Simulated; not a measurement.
Atomic berkelium (Bk); electrons: [Rn] 5f9 7s2 (high spin). It is put inside a hard spherical wall of varying radius. Method: scalar-relativistic Kohn-Sham, PBE, spin-polarised, spherical densities, finite nucleus; computed with the in-house radial solver. Wanted, and plotted below: the pressure on the wall (left axis) and the energy above the free species (right axis).

The pressure grows from 0.00014 GPa at 15 bohr through 170 GPa at 4 bohr to 6900 GPa at 2.5 bohr, and the energy above the free species from 0.000347 eV through 24.4 eV to 258.8 eV. The pressure is −dE/dV with V = 4πR³/3.

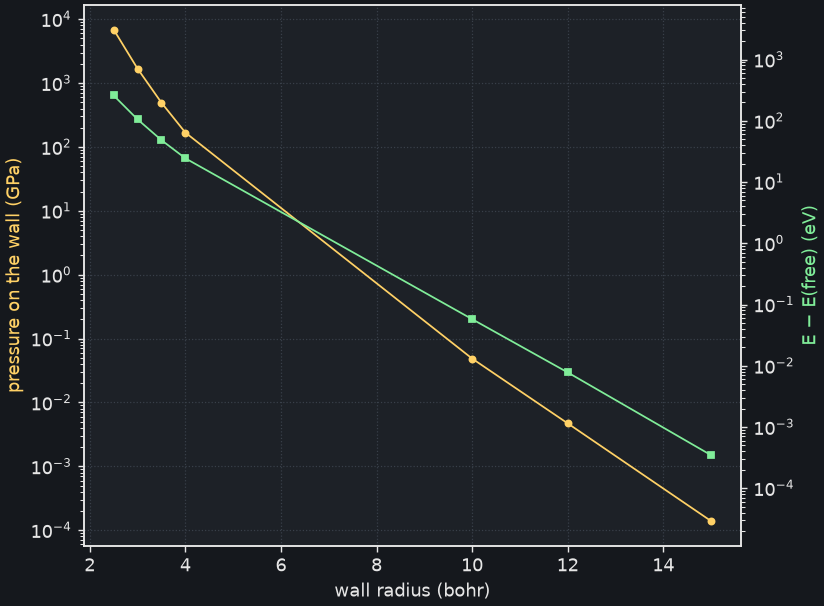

Time and hardware: 8 timed runs behind this took 0.3 to 0.37 s of wall time each (median 0.33 s), on one thread (processor not recorded).
